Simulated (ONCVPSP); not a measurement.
Run report: Bk, pseudopotential generation

System: berkelium (Bk, Z = 97), core [Xe] 4f14 5d10, reference valence 5f9 6s2 6p6 6d1 7s1, valence charge 19.
Method: ONCV potential, PBE, scalar-relativistic, made with ONCVPSP 4.0.1.

### Input file
```
# ATOM AND REFERENCE CONFIGURATION
# atsym  z   nc   nv     iexc    psfile
  Bk 97.00   13    5        4      upf
#
#   n    l    f
    1    0    2.00
    2    0    2.00
    2    1    6.00
    3    0    2.00
    3    1    6.00
    3    2   10.00
    4    0    2.00
    4    1    6.00
    4    2   10.00
    4    3   14.00
    5    0    2.00
    5    1    6.00
    5    2   10.00
    5    3    9.00
    6    0    2.00
    6    1    6.00
    6    2    1.00
    7    0    1.00
#
# PSEUDOPOTENTIAL AND OPTIMIZATION
# lmax
    3
#
#   l,   rc,      ep,       ncon, nbas, qcut
    0    1.75    0.00    4    9    6.20
    1    2.10    0.00    3    6    6.20
    2    3.35    0.00    3    7    5.60
    3    1.15    0.00    4    8   12.30
#
# LOCAL POTENTIAL
# lloc, lpopt,  rc(5),   dvloc0
    4    5    1.05    2.00
#
# VANDERBILT-KLEINMAN-BYLANDER PROJECTORs
# l, nproj, debl
    0    2    1.80
    1    2    3.80
    2    2    1.90
    3    2    3.50
#
# MODEL CORE CHARGE
# icmod, fcfact, rcfact
    0    0.00    0.00
#
# LOG DERIVATIVE ANALYSIS
# epsh1, epsh2, depsh
   -3.00    5.00    0.02
#
# OUTPUT GRID
# rlmax, drl
    6.00    0.01
#
# TEST CONFIGURATIONS
# ncnf
    4
# nvcnf
#   n    l    f
    5
    5    3    9.00
    6    0    2.00
    6    1    6.00
    6    2    0.00
    7    0    2.00
#
    5
    5    3    9.00
    6    0    2.00
    6    1    6.00
    6    2    0.00
    7    0    1.00
#
    5
    5    3    9.00
    6    0    2.00
    6    1    6.00
    6    2    0.00
    7    0    0.00
#
    5
    5    3   10.00
    6    0    2.00
    6    1    6.00
    6    2    0.00
    7    0    0.00
#
```

Command:
```bash
oncvpsp.x < Bk.dat > Bk.out
```

### The program's output (extracts)
```
ONCVPSP  (Optimized Norm-Conservinng Vanderbilt PSeudopotential)
scalar-relativistic version 4.0.1

#   n    l    f        energy (Ha)
    1    0    2.00    -4.8645804E+03
    2    0    2.00    -9.2840305E+02
    2    1    6.00    -7.5478436E+02
    3    0    2.00    -2.3830874E+02
    3    1    6.00    -1.9076506E+02
    3    2   10.00    -1.5314817E+02
    4    0    2.00    -6.2544940E+01
    4    1    6.00    -4.7067113E+01
    4    2   10.00    -3.2751451E+01
    4    3   14.00    -1.8000322E+01
    5    0    2.00    -1.4167508E+01
    5    1    6.00    -9.2665050E+00
    5    2   10.00    -4.4531101E+00
    5    3    9.00    -1.2311786E-01
    6    0    2.00    -1.9914127E+00
    6    1    6.00    -8.6407584E-01
    6    2    1.00    -3.2204920E-02
    7    0    1.00    -1.4435114E-01

Reference configufation results
  iterations    35
  all-electron total energy (Ha)   -3.20773346D+04

Begin loop to  construct optimized pseudo wave functions
and semi-local pseudopoentials for all angular momenta

Calculating optimized projector #   1

 for l=   0

    Fraction of norm inside rc  0.845693
    Optimizing pswf for qcut=   6.20 a_B^-1,  ecut=  19.19 Ha
    Residual kinetic energy error=  5.61D-05 Ha
 ERROR pspot:  first pseudo wave function has node,          program will stop
 ERROR pspot: try changing psp parameters for this l
```

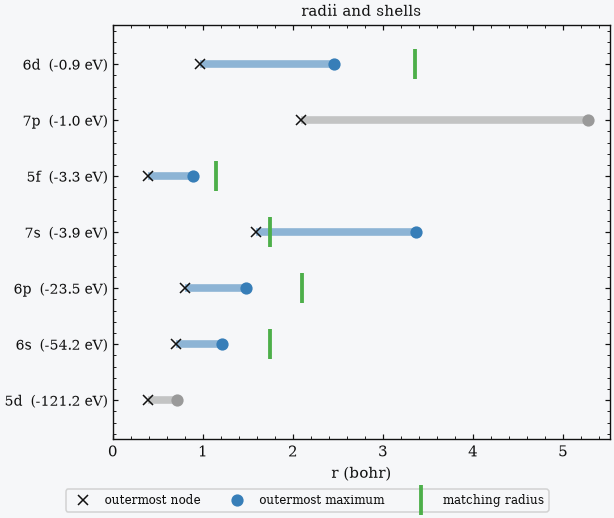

Fig. 1: Outer shells of the all-electron reference atom: each bar runs from the outermost node (or the nucleus) to the outermost maximum of u(r); the tick is the radius chosen for the pseudo-wave. Shells without a tick have no pseudo-wave of their own. Levels, nodes and maxima are from ld1.x, scalar-relativistic.

- Radii against the shells: 6s: 1.75 bohr, outside the maximum; 6p: 2.10 bohr, outside the maximum; 7s: 1.75 bohr, between node and maximum; 5f: 1.15 bohr, outside the maximum; 6d: 3.35 bohr, outside the maximum.

### What the run reported

- outcome: ended with an error
- hardware: 1 CPU thread, shared host

### What went wrong

The generator stopped with the message “ERROR pspot: first pseudo wave function has node, program will stop”. In words: the optimised pseudo-wave of the first projector has a node, so the radial equation cannot be inverted for a potential. It was at work on the s channel when it stopped.

Run time: the ONCVPSP run behind this lasted 0.4 s of wall time on one thread (processor not recorded).
